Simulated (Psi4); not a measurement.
# CaI (SMILES [Ca][I]): a chain of runs

Aim: a geometry optimisation (USVWN-RPA/def2-SVP), then the harmonic vibrations of CaI. 

The results are computed with Psi4 1.11.

## 1. Starting point

The species is CaI (2 atoms), meant as a doublet with charge 0. SMILES: `[Ca][I]`. Geometry: a GFN2-xTB relaxation, a rough one for these elements and not checked as a minimum. The run starts from this shape.

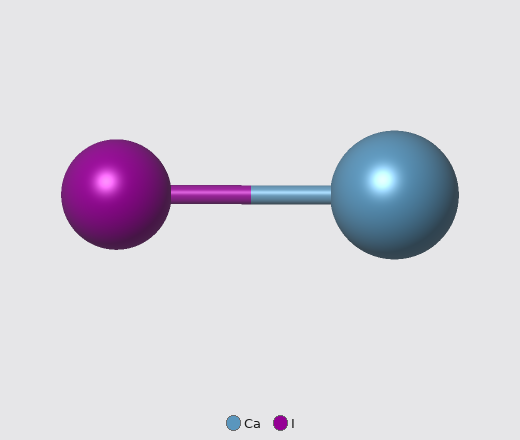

The structure, seen from a chosen angle (calcium blue, iodine purple).

## 2. A structure relaxation at USVWN-RPA/def2-SVP (density fitting, core potential) (run 1)

input.inp reads:

```
memory 1600 MB

molecule m {
  0 2
  Ca     0.00000000     0.00000000     0.00000000
  I      0.00000000     0.00000000     5.53160631
  units bohr
  symmetry c1
}

set basis def2-SVP
set reference uks
set geom_maxiter 60

e_tot, wfn = optimize('svwn', return_wfn=True)
```

On the command line:

```sh
$ psi4 -n 1 input.inp input.out
```

input.out:

```text
[...]
    !!!  WARNING: ECP capability is in beta. Please check occupations closely.  !!!
[...]
  Running in c1 symmetry.
[...]
  Nuclear repulsion =   90.389657538733985
[...]
  Multiplicity = 2
[...]
  Nalpha       = 23
  Nbeta        = 22
[...]
    Number of basis functions: 50
[...]
   @DF-UKS iter   1:  -973.60458111389380   -2.65018e+00   1.23243e-02 ADIIS/DIIS
[...]
    !!!  WARNING: ECP capability is in beta. Please check occupations closely.  !!!
[...]
   @DF-UKS iter   6:  -973.90946213449456   -1.47793e-12   2.66628e-09 DIIS
[...]
   @S^2 Observed:                7.505342336E-01
[...]
    Orbital Energies [Eh]
    ---------------------
    Alpha Occupied:
       1A   -143.896270     2A    -15.040001     3A    -12.284068
       4A    -12.284068     5A    -12.281782     6A     -6.561861
       7A     -4.628258     8A     -4.625704     9A     -4.625704
      10A     -1.777736    11A     -1.776453    12A     -1.776453
      13A     -1.773986    14A     -1.773930    15A     -1.717850
      16A     -1.045881    17A     -1.045881    18A     -1.042670
      19A     -0.616372    20A     -0.267108    21A     -0.239580
      22A     -0.239580    23A     -0.156964
    Alpha Virtual:
      24A     -0.093981    25A     -0.093979    26A     -0.090249
[...]
  @DF-UKS Final Energy:  -973.90946213449456
   => Energetics <=
    Nuclear Repulsion Energy =             95.8899260944858725
    One-Electron Energy =               -1637.7935859711799367
    Two-Electron Energy =                 625.0178837777170884
    DFT Exchange-Correlation Energy =     -57.0236860355175850
    Empirical Dispersion Energy =           0.0000000000000000
    VV10 Nonlocal Energy =                  0.0000000000000000
    Total Energy =                       -973.9094621344945608
[...]
 Multipole Moments:
 ------------------------------------------------------------------------------------
     Multipole            Electronic (a.u.)      Nuclear  (a.u.)        Total (a.u.)
 ------------------------------------------------------------------------------------
 L = 1.  Multiply by 2.5417464519 to convert [e a0] to [Debye]
 Dipole X            :          0.0000000            0.0000000            0.0000000
 Dipole Y            :          0.0000000            0.0000000            0.0000000
 Dipole Z            :         46.3444151          -48.0919049           -1.7474897
 Magnitude           :                                                    1.7474897
[...]
  -Total Gradient:
     Atom            X                  Y                   Z
    ------   -----------------  -----------------  -----------------
       1        0.000000000004    -0.000000000000     0.000201952492
       2       -0.000000000003    -0.000000000000     0.000134226766
[...]
    Final optimized geometry and variables:
    Molecular point group: c1
    Full point group: C_inf_v
    Geometry (in Bohr), charge = 0, multiplicity = 2:
    CA           0.000000000000     0.000000000000    -3.965549041839
    I            0.000000000000     0.000000000000     1.248763038320
    Psi4 run time: 0:00:10.33
[...]
```

Standard output:

```text
Optimizer: Optimization complete!
```

It took 12 s on 1 thread of Intel Xeon 6975P-C (Granite Rapids), shared host; peak memory 0.25 GiB.

The path in brief:

```csv
step,energy from the first frame kept (eV),largest force (eV/Å)
0,0.0000,0.9024
1,-0.0791,0.1867
2,-0.0811,0.0604
3,-0.0813,0.0258
4,-0.0813,0.0140
5,-0.0813,0.0104
```

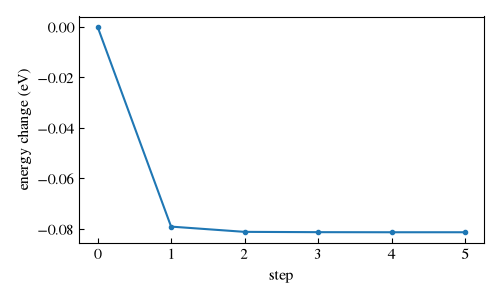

Energy along the run.

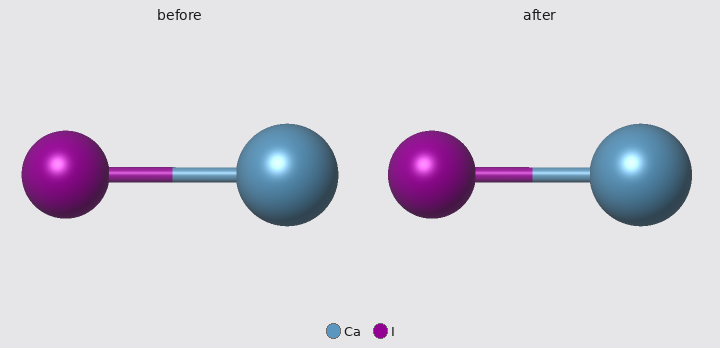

Before and after, at one scale.

After the run. Bond lengths: Ca1–I2 2.759 Å.

## 3. The harmonic vibrations at USVWN-RPA/def2-SVP (density fitting) (run 2)

input.dat reads:

```
memory 1.6 GB

molecule {
  0 2
  Ca     0.000000     0.000000     0.127694
  I      0.000000     0.000000     2.886989
}

set {
  basis                      def2-SVP
  reference                  uks
  t                          298.15
  rotational_symmetry_number 1
}

e = freq("svwn")
```

On the command line:

```sh
$ psi4 -i input.dat -o output.dat -n 1
```

output.dat:

```text
Psi4 1.11 release

gradient() will perform analytic gradient computation.

   => Loading Basis Set <=

    Name: DEF2-SVP
    Role: ORBITAL
    Keyword: BASIS

    !!!  WARNING: ECP capability is in beta. Please check occupations closely.  !!!

         ---------------------------------------------------------
                                   SCF
                              UKS Reference
                        1 Threads,   1525 MiB Core
         ---------------------------------------------------------

  ==> Geometry <==

    Molecular point group: c2v
    Full point group: C_inf_v

    Geometry (in Angstrom), charge = 0, multiplicity = 2:

       Center              X                  Y                   Z               Mass
    ------------   -----------------  -----------------  -----------------  -----------------
         CA           0.000000000000     0.000000000000    -2.098478087846    39.962590863000
         I            0.000000000000     0.000000000000     0.660816912154   126.904471900000

  Running in c2v symmetry.

  Rotational constants: A = ************  B =      0.07285  C =      0.07285 [cm^-1]
  Rotational constants: A = ************  B =   2184.04202  C =   2184.04202 [MHz]
  Nuclear repulsion =   95.889930339090242

  Charge       = 0
  Multiplicity = 2
  Electrons    = 45
  Nalpha       = 23
  Nbeta        = 22

  ==> Algorithm <==

  SCF Algorithm Type is DF.
  DIIS enabled.
  MOM disabled.
  Fractional occupation disabled.
  Guess Type is SAD.
  Energy threshold   = 1.00e-08
  Density threshold  = 1.00e-08
  Integral threshold = 1.00e-12

  ==> Primary Basis <==

  Basis Set: DEF2-SVP
    Blend: DEF2-SVP
    Number of shells: 20
    Number of basis functions: 50
    Number of Cartesian functions: 54
    Spherical Harmonics?: true
    Max angular momentum: 2

[... 112 lines left out ...]
   @DF-UKS iter SAD:  -970.99090294826055   -9.70991e+02   0.00000e+00
[... 4 lines left out ...]
   @DF-UKS iter   5:  -973.90888302145584   -9.06899e-03   9.91896e-04 DIIS/ADIIS
[... 4 lines left out ...]
   @DF-UKS iter  10:  -973.90946213457096   -2.68187e-10   2.06854e-07 DIIS
[... 12 lines left out ...]
   @S^2 Expected:                7.500000000E-01
[... 50 lines left out ...]
  @DF-UKS Final Energy:  -973.90946213460484
[... 7 lines left out ...]
    Empirical Dispersion Energy =           0.0000000000000000
[... 27 lines left out ...]
 Dipole Z            :         46.3444128          -48.0919027           -1.7474899
[... 291 lines left out ...]
   @DF-UKS iter SAD:  -970.99090294826055   -9.70991e+02   0.00000e+00
[... 4 lines left out ...]
   @DF-UKS iter   5:  -973.90888302145584   -9.06899e-03   9.91896e-04 DIIS/ADIIS
[... 4 lines left out ...]
   @DF-UKS iter  10:  -973.90946213457096   -2.68187e-10   2.06854e-07 DIIS
[... 12 lines left out ...]
   @S^2 Expected:                7.500000000E-01
[... 50 lines left out ...]
  @DF-UKS Final Energy:  -973.90946213460484
[... 7 lines left out ...]
    Empirical Dispersion Energy =           0.0000000000000000
[... 27 lines left out ...]
 Dipole Z            :         46.3444128          -48.0919027           -1.7474899
[... 40 lines left out ...]
  ==> DFT Potential <==

   => LibXC <=

    Version 7.1.2

   => Composite Functional: SVWN <=

    Slater exchange
    Vosko, Wilk & Nusair (VWN5_RPA)

    Deriv               =              1
    GGA                 =          FALSE
    Meta                =          FALSE

    Exchange Hybrid     =          FALSE
    MP2 Hybrid          =          FALSE

   => Exchange Functionals <=

    1.0000         XC_LDA_X

   => Correlation Functionals <=

    1.0000   XC_LDA_C_VWN_RPA

   => LibXC Density Thresholds  <==

    XC_LDA_C_VWN_RPA:  1.00E-15
    XC_LDA_X:  1.00E-15

   => Molecular Quadrature <=

    Radial Scheme          =       TREUTLER
    Pruning Scheme         =           NONE
    Nuclear Scheme         =       TREUTLER

    Blocking Scheme        =         OCTREE
    BS radius alpha        =              1
    Pruning alpha          =              1
    Radial Points          =             75
    Spherical Points       =            302
    Total Points           =          43589
    Total Blocks           =            450
    Max Points             =            256
    Max Functions          =             50
    Weights Tolerance      =       1.00E-15

  ==> DFJKGrad: Density-Fitted SCF Gradients <==

    Gradient:                    2
    J tasked:                  Yes
    K tasked:                   No
    wK tasked:                  No
    Integrals threads:           1
    Memory [MiB]:             1144
    Schwarz Cutoff:          1E-12
    Fitting Condition:       1E-10

   => Auxiliary Basis Set <=

  Basis Set: (DEF2-SVP AUX)
    Blend: DEF2-UNIVERSAL-JKFIT
    Number of shells: 90
    Number of basis functions: 378
    Number of Cartesian functions: 512
    Spherical Harmonics?: true
    Max angular momentum: 5

RuntimeError: Engine::lmax_exceeded -- angular momentum limit exceeded

Printing out the relevant lines from the Psithon --> Python processed input file:
    core.IO.set_default_namespace("")
    core.set_global_option("BASIS", "def2-SVP")
    core.set_global_option("REFERENCE", "uks")
    core.set_global_option("T", 298.15)
    core.set_global_option("ROTATIONAL_SYMMETRY_NUMBER", 1)
--> e = freq("svwn")

!-----------------------------------------------------------!
!                                                           !
!  Engine::lmax_exceeded -- angular momentum limit exceeded !
!                                                           !
!-----------------------------------------------------------!

    Psi4 run time: 0:00:05.57
```

Run time: 6.9 s. Hardware: 1 thread of Intel Xeon 6975P-C (Granite Rapids), shared host; peak memory 0.26 GiB.

The run ended with an error.

## 4. Summary of results

| quantity | value |
| --- | --- |
| run 1, USVWN-RPA/def2-SVP: total energy at the end | -973.90946 Eh |
| run 1, USVWN-RPA/def2-SVP: dipole moment | 4.44 D |
| run 1, USVWN-RPA/def2-SVP: HOMO energy (highest over α and β) | -4.27 eV |
| run 1, USVWN-RPA/def2-SVP: LUMO energy (lowest over α and β) | -3.41 eV |
| run 1, USVWN-RPA/def2-SVP: bond length | 2.759 Å |
| run 1, USVWN-RPA/def2-SVP: ⟨S²⟩ | 0.751 |
| run 2, USVWN-RPA/def2-SVP | no result (crashed) |

In words: The optimisation (run 1, USVWN-RPA/def2-SVP) took 6 steps and changed the energy by -0.081 eV. 1 of the 2 runs did not end normally.
